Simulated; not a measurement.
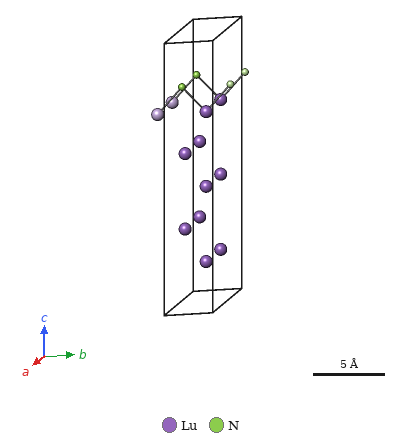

The input geometry (ball-and-stick view of the 2 × 1 repeat of the cell, with the vacuum cut short, seen slightly off an axis; neighbours outside the cell are drawn fainter). An atom can appear more than once, as a periodic image.

**Lu₅N: geometry relaxation (part 1 of 2)**

The run: geometry relaxation of Lu₅N (slab, 6 atoms in the cell). Method and program: DFT PBE, scalar-relativistic, plane waves, PAW, no spin polarisation.

The input holds or restrains some coordinates. Forces given for the steps count only the free coordinates. It belongs to a series of runs on one base structure; here: N over the place (0/4, 2/4) of the surface cell, its height relaxed.

The program's output:
```
Engine: dft, aarch64-unknown-linux-gnu
Pseudopotentials: kind: paw
Pseudopotential: Lu, paw, valence charge 25, recommended cutoff 420 eV (normal), Lu.paw
Pseudopotential: N, paw, valence charge 5, recommended cutoff 420 eV (normal), N.paw
Functional definition: PBE
  parameter kappa = 0.804
  parameter beta = 0.06672455060314922
  exchange = pbe_x(kappa = kappa, mu = beta*pi^2/3)
  correlation = pbe_c(beta = beta)
Crystal: 6 atoms, lattice volume = 318.664 Å³
Basis set: ecut = 420 eV, 6191 PW (Γ), exchange–correlation on 48×48×432 points (8 copies of the dense FFT grid, shifted against one another)
Bands: 78, of which v1, the nominal top of the filled ones, is band 65 counted from 1 (64 counted from 0)
Symmetry: 2 space group operations
Space group: Cm (ITA 8), of the structure as read, at distance tolerance 6.8e-5 Å
k-points: 25 of 81 (time reversal used)
Non-local potential: Lu, projectors of the file, l = 0: 3, l = 1: 2, l = 2: 2, l = 3: 3
Non-local potential: N, projectors of the file, l = 0: 2, l = 1: 2, l = 2: 1
PAW form: soft (Blöchl's): semilocal exchange-correlation on the pseudo side does not see the compensation charge
PAW one-centre angular grid: Lu, 590 points (default); XC on 64 Gauss nodes
PAW one-centre angular grid: N, 110 points (default); XC on 64 Gauss nodes
Initial density: superposition of atomic densities (neutral atoms: chi_scale 0, normalization atom), corrected by the library's trained network
Initial wavefunctions: pseudopotential atomic-orbital guess
Functional: x = pbe(κ = 0.804, μ = 0.2195149727645171), c = pbe(β = 0.06672455060314922)
SCF iter   1: F=—  HF=-74041.946720 eV  |F-HF|=—  |Δ(HF+E_count)|=         —  Δρ=7.11e-3  dr2=3.80e0  ethr=1.77e-3  p=-0.270 e·Å  D=-1.53e-1 V/Å  ΔV_dip=4.58 eV  dr2_dipole=1.02e-1  V_vac-E_F(+/−)=7.93/3.35 eV  ⟨swp⟩=7.7  Hψ=8698  notcnv=0
efield: sawtooth ramp at fractional position 0.9783 (placed from the atoms, in the widest stretch of the axis that holds none; the zero of the levels goes with the place), width 0.0400; the density the first Hamiltonian is built on has a dipole p = -0.270 e·Å; the dipole correction subtracts the counter field D = -1.53e-1 V/Å, which shifts the + side's vacuum level by +4.58 eV against the − side's; the planar-averaged density in the ramp window peaks in size at 1.5e-5 e/Å³
preconditioner: auto → LDOS  [metal: Δε(μ)=0.003 eV  Ē_g=11.789 eV  σ=0.100 eV  W_gap=0.02  n_scr=88 (ndim 8)  ℏωp=22.8 eV  f_vac=0.477  D(μ)=12.53/eV (n_scr^D=126)  β→1.0]
SCF iter   2: F=—  HF=-74041.897278 eV  |F-HF|=—  |Δ(HF+E_count)|=   4.94e-2  Δρ=2.82e-3  dr2=4.40e-2  ethr=1.77e-3  p=-0.273 e·Å  D=-1.55e-1 V/Å  ΔV_dip=4.64 eV  dr2_dipole=1.06e-2  V_vac-E_F(+/−)=8.04/3.40 eV  ⟨swp⟩=2.9  Hψ=2507  notcnv=0  defer=92
SCF iter   3: F=—  HF=-74041.904778 eV  |F-HF|=—  |Δ(HF+E_count)|=   7.50e-3  Δρ=1.88e-3  dr2=3.48e-2  ethr=3.38e-5  p=-0.276 e·Å  D=-1.57e-1 V/Å  ΔV_dip=4.70 eV  dr2_dipole=9.11e-3  V_vac-E_F(+/−)=8.10/3.40 eV  ⟨swp⟩=2.8  Hψ=3754  notcnv=0  defer=100
SCF iter   4: F=—  HF=-74041.900238 eV  |F-HF|=—  |Δ(HF+E_count)|=   4.54e-3  Δρ=8.52e-4  dr2=1.25e-2  ethr=2.67e-5  p=-0.277 e·Å  D=-1.57e-1 V/Å  ΔV_dip=4.71 eV  dr2_dipole=6.00e-3  V_vac-E_F(+/−)=8.11/3.40 eV  ⟨swp⟩=2.0  Hψ=3344  notcnv=0  defer=39
SCF iter   5: F=—  HF=-74041.899950 eV  |F-HF|=—  |Δ(HF+E_count)|=   2.88e-4  Δρ=3.07e-4  dr2=1.63e-3  ethr=9.62e-6  p=-0.277 e·Å  D=-1.57e-1 V/Å  ΔV_dip=4.71 eV  dr2_dipole=4.80e-4  V_vac-E_F(+/−)=8.11/3.40 eV  ⟨swp⟩=2.0  Hψ=2030  notcnv=0  defer=39
SCF iter   6: F=—  HF=-74041.900362 eV  |F-HF|=—  |Δ(HF+E_count)|=   4.13e-4  Δρ=1.31e-4  dr2=2.95e-4  ethr=1.25e-6  p=-0.278 e·Å  D=-1.58e-1 V/Å  ΔV_dip=4.72 eV  dr2_dipole=7.49e-5  V_vac-E_F(+/−)=8.12/3.40 eV  ⟨swp⟩=2.0  Hψ=2586  notcnv=0  defer=39
SCF iter   7: F=—  HF=-74041.900374 eV  |F-HF|=—  |Δ(HF+E_count)|=   1.19e-5  Δρ=7.03e-5  dr2=4.75e-5  ethr=2.27e-7  p=-0.278 e·Å  D=-1.58e-1 V/Å  ΔV_dip=4.73 eV  dr2_dipole=4.00e-6  V_vac-E_F(+/−)=8.13/3.40 eV  ⟨swp⟩=2.0  Hψ=3224  notcnv=0  defer=39
SCF iter   8: F=—  HF=-74041.900379 eV  |F-HF|=—  |Δ(HF+E_count)|=   5.53e-6  Δρ=5.27e-5  dr2=2.78e-5  ethr=7.69e-9  p=-0.278 e·Å  D=-1.58e-1 V/Å  ΔV_dip=4.73 eV  dr2_dipole=7.89e-6  V_vac-E_F(+/−)=8.13/3.40 eV  ⟨swp⟩=25.6  Hψ=31001  notcnv=0
SCF iter   9: F=-74041.900376 eV  HF=-74041.900378 eV  |F-HF|=1.56e-6  |Δ(HF+E_count)|=   1.76e-6  Δρ=1.81e-5  dr2=2.42e-6  ethr=7.69e-9  p=-0.279 e·Å  D=-1.58e-1 V/Å  ΔV_dip=4.73 eV  dr2_dipole=6.32e-7  V_vac-E_F(+/−)=8.13/3.40 eV  ⟨swp⟩=15.2  Hψ=24082  notcnv=0
SCF 1 converged in 9 iterations: F = -74041.900376 eV  dr2 = 2.42e-6
  Residual-converged pass: ⟨swp⟩=1.2  Hψ=2064  notcnv=0  max |occ|·‖R‖ = 7.1e-9 eV (tolerance 1.0e-8 eV)  dr2=2.42e-6  dr2_onsite=1.73e-7  max |Δocc| = 5.3e-11
  greatest PAW one-centre occupation: 0.998 electrons in one spin orbital (limit 2), on the Lu atom at site 3 (counted from 0), in its partial waves of l = 0
relax step   1: F+E_penalty+E_count = -74041.90037613 eV  Δ(F+E_penalty+E_count) = +0.000e0 eV  max|allowed force component| = 3.717e0 eV/Å  Δτ_max = 0.0000 Å  (9 SCF iters, dr2 threshold 1.00e-5 eV, accepted)
Initial density: handed on by an earlier stage of this run
Initial wavefunctions: those handed on with the density
SCF iter   1: F=—  HF=-74042.898646 eV  |F-HF|=—  |Δ(HF+E_count)|=         —  Δρ=2.35e-2  dr2=1.98e1  ethr=3.10e-3  p=-0.279 e·Å  D=-1.58e-1 V/Å  ΔV_dip=4.73 eV  dr2_dipole=1.16e1  V_vac-E_F(+/−)=8.22/3.49 eV  ⟨swp⟩=4.2  Hψ=4254  notcnv=0  defer=82
efield: sawtooth ramp at fractional position 0.9783 (handed on by an earlier solve), width 0.0400; the density the first Hamiltonian is built on has a dipole p = -0.279 e·Å; the dipole correction subtracts the counter field D = -1.58e-1 V/Å, which shifts the + side's vacuum level by +4.73 eV against the − side's; the planar-averaged density in the ramp window peaks in size at 6.6e-7 e/Å³
preconditioner: auto → LDOS  [metal: Δε(μ)=0.003 eV  Ē_g=11.852 eV  σ=0.100 eV  W_gap=0.02  n_scr=88 (ndim 8)  ℏωp=22.8 eV  f_vac=0.481  D(μ)=10.38/eV (n_scr^D=100)  β→1.0]
SCF iter   2: F=—  HF=-74042.654430 eV  |F-HF|=—  |Δ(HF+E_count)|=   2.44e-1  Δρ=9.59e-3  dr2=1.43e0  ethr=3.10e-3  p=-0.289 e·Å  D=-1.64e-1 V/Å  ΔV_dip=4.90 eV  dr2_dipole=1.10e0  V_vac-E_F(+/−)=8.22/3.31 eV  ⟨swp⟩=3.0  Hψ=2509  notcnv=0  defer=100
SCF iter   3: F=—  HF=-74042.649513 eV  |F-HF|=—  |Δ(HF+E_count)|=   4.92e-3  Δρ=4.23e-3  dr2=9.69e-2  ethr=1.10e-3  p=-0.285 e·Å  D=-1.62e-1 V/Å  ΔV_dip=4.85 eV  dr2_dipole=8.77e-3  V_vac-E_F(+/−)=8.23/3.38 eV  ⟨swp⟩=3.0  Hψ=2259  notcnv=0  defer=110
SCF iter   4: F=—  HF=-74042.644091 eV  |F-HF|=—  |Δ(HF+E_count)|=   5.42e-3  Δρ=1.23e-3  dr2=2.60e-2  ethr=7.45e-5  p=-0.283 e·Å  D=-1.60e-1 V/Å  ΔV_dip=4.80 eV  dr2_dipole=2.44e-3  V_vac-E_F(+/−)=8.18/3.38 eV  ⟨swp⟩=2.2  Hψ=3784  notcnv=0  defer=93
SCF iter   5: F=—  HF=-74042.642540 eV  |F-HF|=—  |Δ(HF+E_count)|=   1.55e-3  Δρ=5.40e-4  dr2=4.71e-3  ethr=2.00e-5  p=-0.282 e·Å  D=-1.60e-1 V/Å  ΔV_dip=4.79 eV  dr2_dipole=9.53e-6  V_vac-E_F(+/−)=8.17/3.38 eV  ⟨swp⟩=2.0  Hψ=2577  notcnv=0  defer=93
SCF iter   6: F=—  HF=-74042.642446 eV  |F-HF|=—  |Δ(HF+E_count)|=   9.33e-5  Δρ=3.76e-4  dr2=5.20e-3  ethr=3.62e-6  p=-0.280 e·Å  D=-1.59e-1 V/Å  ΔV_dip=4.76 eV  dr2_dipole=4.09e-3  V_vac-E_F(+/−)=8.15/3.38 eV  ⟨swp⟩=2.0  Hψ=3090  notcnv=0  defer=93
SCF iter   7: F=—  HF=-74042.642475 eV  |F-HF|=—  |Δ(HF+E_count)|=   2.82e-5  Δρ=2.97e-4  dr2=3.29e-3  ethr=3.62e-6  p=-0.279 e·Å  D=-1.59e-1 V/Å  ΔV_dip=4.74 eV  dr2_dipole=1.96e-3  V_vac-E_F(+/−)=8.14/3.39 eV  ⟨swp⟩=1.0  Hψ=1849  notcnv=0  defer=93
SCF iter   8: F=—  HF=-74042.642470 eV  |F-HF|=—  |Δ(HF+E_count)|=   4.35e-6  Δρ=2.00e-4  dr2=1.51e-3  ethr=2.53e-6  p=-0.279 e·Å  D=-1.58e-1 V/Å  ΔV_dip=4.74 eV  dr2_dipole=9.19e-4  V_vac-E_F(+/−)=8.13/3.39 eV  ⟨swp⟩=1.0  Hψ=1849  notcnv=0  defer=93
SCF iter   9: F=—  HF=-74042.642461 eV  |F-HF|=—  |Δ(HF+E_count)|=   9.50e-6  Δρ=1.03e-4  dr2=4.17e-4  ethr=1.16e-6  p=-0.279 e·Å  D=-1.58e-1 V/Å  ΔV_dip=4.74 eV  dr2_dipole=2.72e-4  V_vac-E_F(+/−)=8.13/3.39 eV  ⟨swp⟩=1.0  Hψ=1849  notcnv=0  defer=93
SCF iter  10: F=-74042.642452 eV  HF=-74042.642457 eV  |F-HF|=5.48e-6  |Δ(HF+E_count)|=   3.56e-6  Δρ=2.74e-5  dr2=2.39e-6  ethr=7.69e-8  p=-0.279 e·Å  D=-1.58e-1 V/Å  ΔV_dip=4.74 eV  dr2_dipole=6.77e-7  V_vac-E_F(+/−)=8.13/3.39 eV  ⟨swp⟩=23.7  Hψ=28011  notcnv=0
SCF 2 converged in 10 iterations: F = -74042.642452 eV  dr2 = 2.39e-6
[... from here on the iterations of each SCF are left out, up to the last one ...]
relax step   2: F+E_penalty+E_count = -74042.64245164 eV  Δ(F+E_penalty+E_count) = -7.421e-1 eV  max|allowed force component| = 3.851e0 eV/Å  Δτ_max = 0.1950 Å  (10 SCF iters, dr2 threshold 1.00e-4 eV, accepted)
efield: sawtooth ramp at fractional position 0.9783 (handed on by an earlier solve), width 0.0400; the density the first Hamiltonian is built on has a dipole p = -0.279 e·Å; the dipole correction subtracts the counter field D = -1.58e-1 V/Å, which shifts the + side's vacuum level by +4.74 eV against the − side's; the planar-averaged density in the ramp window peaks in size at 6.9e-7 e/Å³
preconditioner: auto → LDOS  [metal: Δε(μ)=0.038 eV  Ē_g=11.878 eV  σ=0.100 eV  W_gap=0.21  n_scr=88 (ndim 8)  ℏωp=22.8 eV  f_vac=0.486  D(μ)=10.10/eV (n_scr^D=88)  β→1.0]
SCF 3 converged in 9 iterations: F = -74043.382730 eV  dr2 = 8.79e-6
relax step   3: F+E_penalty+E_count = -74043.38272979 eV  Δ(F+E_penalty+E_count) = -7.403e-1 eV  max|allowed force component| = 3.676e0 eV/Å  Δτ_max = 0.1950 Å  (9 SCF iters, dr2 threshold 1.00e-4 eV, accepted)
efield: sawtooth ramp at fractional position 0.9783 (handed on by an earlier solve), width 0.0400; the density the first Hamiltonian is built on has a dipole p = -0.274 e·Å; the dipole correction subtracts the counter field D = -1.56e-1 V/Å, which shifts the + side's vacuum level by +4.66 eV against the − side's; the planar-averaged density in the ramp window peaks in size at 7.0e-7 e/Å³
preconditioner: auto → LDOS  [metal: Δε(μ)=0.013 eV  Ē_g=11.895 eV  σ=0.100 eV  W_gap=0.08  n_scr=88 (ndim 8)  ℏωp=22.8 eV  f_vac=0.492  D(μ)=10.41/eV (n_scr^D=100)  β→1.0]
SCF 4 converged in 8 iterations: F = -74044.044448 eV  dr2 = 2.94e-5
relax step   4: F+E_penalty+E_count = -74044.04444813 eV  Δ(F+E_penalty+E_count) = -6.617e-1 eV  max|allowed force component| = 3.047e0 eV/Å  Δτ_max = 0.1950 Å  (8 SCF iters, dr2 threshold 1.00e-4 eV, accepted)
efield: sawtooth ramp at fractional position 0.9783 (handed on by an earlier solve), width 0.0400; the density the first Hamiltonian is built on has a dipole p = -0.254 e·Å; the dipole correction subtracts the counter field D = -1.44e-1 V/Å, which shifts the + side's vacuum level by +4.31 eV against the − side's; the planar-averaged density in the ramp window peaks in size at 6.2e-7 e/Å³
preconditioner: auto → LDOS  [metal: Δε(μ)=0.018 eV  Ē_g=11.916 eV  σ=0.100 eV  W_gap=0.10  n_scr=88 (ndim 8)  ℏωp=22.8 eV  f_vac=0.497  D(μ)=11.73/eV (n_scr^D=114)  β→1.0]
SCF 5 converged in 7 iterations: F = -74044.521674 eV  dr2 = 8.48e-5
relax step   5: F+E_penalty+E_count = -74044.52167399 eV  Δ(F+E_penalty+E_count) = -4.772e-1 eV  max|allowed force component| = 1.648e0 eV/Å  Δτ_max = 0.1950 Å  (7 SCF iters, dr2 threshold 1.00e-4 eV, accepted)
efield: sawtooth ramp at fractional position 0.9783 (handed on by an earlier solve), width 0.0400; the density the first Hamiltonian is built on has a dipole p = -0.230 e·Å; the dipole correction subtracts the counter field D = -1.30e-1 V/Å, which shifts the + side's vacuum level by +3.90 eV against the − side's; the planar-averaged density in the ramp window peaks in size at 1.7e-6 e/Å³
preconditioner: auto → LDOS  [metal: Δε(μ)=0.003 eV  Ē_g=11.937 eV  σ=0.100 eV  W_gap=0.02  n_scr=88 (ndim 8)  ℏωp=22.8 eV  f_vac=0.501  D(μ)=10.41/eV (n_scr^D=100)  β→1.0]
SCF 6 converged in 7 iterations: F = -74044.639657 eV  dr2 = 1.58e-5
relax step   6: F+E_penalty+E_count = -74044.63965662 eV  Δ(F+E_penalty+E_count) = -1.180e-1 eV  max|allowed force component| = 5.164e-1 eV/Å  Δτ_max = 0.1963 Å  (7 SCF iters, dr2 threshold 1.00e-4 eV, accepted)
efield: sawtooth ramp at fractional position 0.9783 (handed on by an earlier solve), width 0.0400; the density the first Hamiltonian is built on has a dipole p = -0.203 e·Å; the dipole correction subtracts the counter field D = -1.15e-1 V/Å, which shifts the + side's vacuum level by +3.45 eV against the − side's; the planar-averaged density in the ramp window peaks in size at 6.6e-7 e/Å³
preconditioner: auto → LDOS  [metal: Δε(μ)=0.002 eV  Ē_g=11.887 eV  σ=0.100 eV  W_gap=0.01  n_scr=88 (ndim 8)  ℏωp=22.8 eV  f_vac=0.501  D(μ)=11.31/eV (n_scr^D=102)  β→1.0]
SCF 7 converged in 7 iterations: F = -74044.650880 eV  dr2 = 2.75e-6
relax step   7: F+E_penalty+E_count = -74044.65088012 eV  Δ(F+E_penalty+E_count) = -1.122e-2 eV  max|allowed force component| = 5.024e-2 eV/Å  Δτ_max = 0.0483 Å  (7 SCF iters, dr2 threshold 2.62e-5 eV, accepted)
SCF iter   1: F=—  HF=-74044.650716 eV  |F-HF|=—  |Δ(HF+E_count)|=         —  Δρ=2.60e-4  dr2=1.00e-3  ethr=7.31e-6  p=-0.210 e·Å  D=-1.19e-1 V/Å  ΔV_dip=3.57 eV  dr2_dipole=4.66e-4  V_vac-E_F(+/−)=6.95/3.38 eV  ⟨swp⟩=2.1  Hψ=2757  notcnv=0
efield: sawtooth ramp at fractional position 0.9783 (handed on by an earlier solve), width 0.0400; the density the first Hamiltonian is built on has a dipole p = -0.210 e·Å; the dipole correction subtracts the counter field D = -1.19e-1 V/Å, which shifts the + side's vacuum level by +3.57 eV against the − side's; the planar-averaged density in the ramp window peaks in size at 7.4e-7 e/Å³
preconditioner: auto → LDOS  [metal: Δε(μ)=0.003 eV  Ē_g=11.895 eV  σ=0.100 eV  W_gap=0.01  n_scr=88 (ndim 8)  ℏωp=22.8 eV  f_vac=0.501  D(μ)=11.20/eV (n_scr^D=102)  β→1.0]
SCF iter   2: F=—  HF=-74044.650645 eV  |F-HF|=—  |Δ(HF+E_count)|=   7.11e-5  Δρ=1.18e-4  dr2=8.47e-5  ethr=7.70e-7  p=-0.209 e·Å  D=-1.19e-1 V/Å  ΔV_dip=3.56 eV  dr2_dipole=2.57e-5  V_vac-E_F(+/−)=6.94/3.38 eV  ⟨swp⟩=2.1  Hψ=3409  notcnv=0
SCF iter   3: F=—  HF=-74044.651006 eV  |F-HF|=—  |Δ(HF+E_count)|=   3.61e-4  Δρ=9.02e-5  dr2=2.81e-5  ethr=6.51e-8  p=-0.210 e·Å  D=-1.19e-1 V/Å  ΔV_dip=3.56 eV  dr2_dipole=7.41e-6  V_vac-E_F(+/−)=6.94/3.38 eV  ⟨swp⟩=3.0  Hψ=3601  notcnv=0
SCF iter   4: F=—  HF=-74044.650994 eV  |F-HF|=—  |Δ(HF+E_count)|=   1.22e-5  Δρ=4.14e-5  dr2=8.10e-6  ethr=2.16e-8  p=-0.210 e·Å  D=-1.19e-1 V/Å  ΔV_dip=3.56 eV  dr2_dipole=1.35e-6  V_vac-E_F(+/−)=6.94/3.38 eV  ⟨swp⟩=3.0  Hψ=3986  notcnv=0
SCF iter   5: F=—  HF=-74044.650993 eV  |F-HF|=—  |Δ(HF+E_count)|=   1.04e-6  Δρ=2.25e-5  dr2=2.76e-6  ethr=6.23e-9  p=-0.210 e·Å  D=-1.19e-1 V/Å  ΔV_dip=3.56 eV  dr2_dipole=5.96e-7  V_vac-E_F(+/−)=6.94/3.38 eV  ⟨swp⟩=2.0  Hψ=2891  notcnv=0
SCF iter   6: F=—  HF=-74044.650992 eV  |F-HF|=—  |Δ(HF+E_count)|=   2.58e-7  Δρ=8.68e-6  dr2=5.30e-7  ethr=2.12e-9  p=-0.210 e·Å  D=-1.19e-1 V/Å  ΔV_dip=3.56 eV  dr2_dipole=1.15e-7  V_vac-E_F(+/−)=6.94/3.38 eV  ⟨swp⟩=2.0  Hψ=3002  notcnv=0
SCF iter   7: F=-74044.650992 eV  HF=-74044.650992 eV  |F-HF|=1.65e-8  |Δ(HF+E_count)|=   7.78e-8  Δρ=2.11e-6  dr2=3.57e-8  ethr=7.69e-11  p=-0.210 e·Å  D=-1.19e-1 V/Å  ΔV_dip=3.56 eV  dr2_dipole=7.85e-9  V_vac-E_F(+/−)=6.94/3.38 eV  ⟨swp⟩=16.5  Hψ=21131  notcnv=0
SCF 8 converged in 7 iterations: F = -74044.650992 eV  dr2 = 3.57e-8
relax step   8: F+E_penalty+E_count = -74044.65099222 eV  Δ(F+E_penalty+E_count) = -1.121e-4 eV  max|allowed force component| = 2.934e-4 eV/Å  Δτ_max = 0.0044 Å  (7 SCF iters, accepted)
```

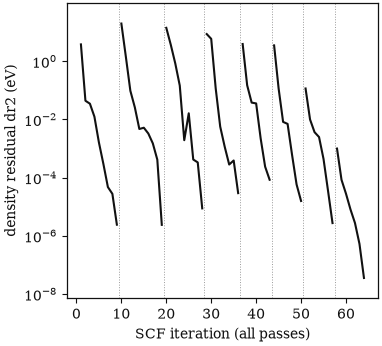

Convergence of the self-consistent field: density residual dr2 against the SCF iteration. The dotted lines part the SCF passes of the relaxation: geometry steps, rejected trials and re-solves on a re-selected basis. The 8 passes take 7 to 10 iterations each, 64 in all.

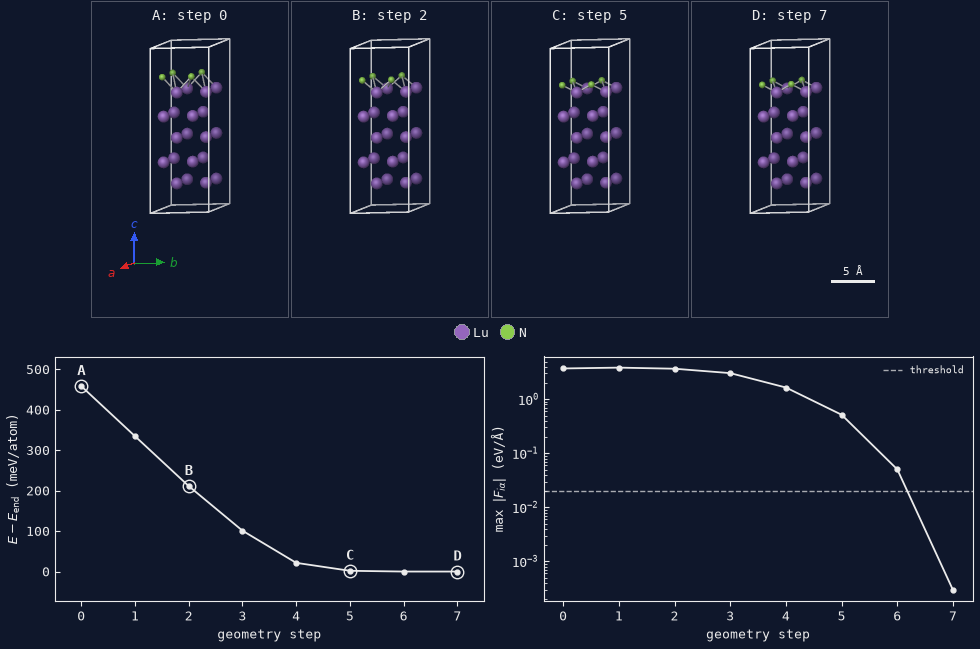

Frames of the restrained relaxation (ball-and-stick view of the 2 × 2 repeat of the cell, with the vacuum cut short, seen slightly off an axis) above the curves, on which the letters mark them (the first geometry is step 0 here and step 1 in the log).

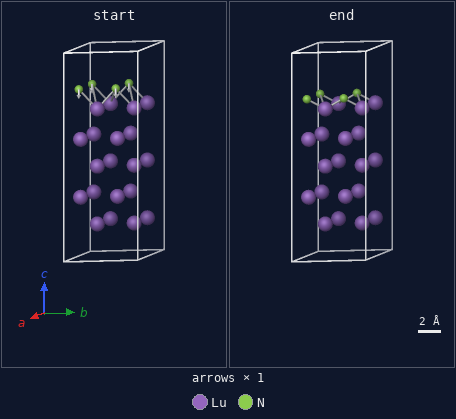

Before (left) and after (right) the restrained relaxation, at one scale (ball-and-stick view of the 2 × 2 repeat of the cell, with the vacuum cut short, seen slightly off an axis). The white arrows give the displacements, at true length. The atom that moves furthest is N6 (0.93 Å). Lu stays in place. The cell stays as it was. Among the contacts that change: Lu5–N6 2.585 → 2.003 Å. Among the angles that change: N6–Lu5–N6 85.4° → 122.2°, Lu5–N6–Lu5 85.4° → 122.2°, N6–Lu5–N6 115.9° → 144.7°. Over 7 geometry steps the energy falls by 458 meV per atom. The largest force component goes from 3.7 to 0.00029 eV/Å. (Atoms are counted from 1 in the order of the input.)

Timing: the PBE relaxation behind this (6 atoms in its input) took 3.4 min on 4 threads of Arm Neoverse V2, with a peak memory of 1.1 GiB. Command: `dft run input.yaml --threads 4 --pin off --max-ram 10240MiB --backend cpu --events-out ev --progress --plain --runs-dir out`. The host was shared, and the program was a development build.
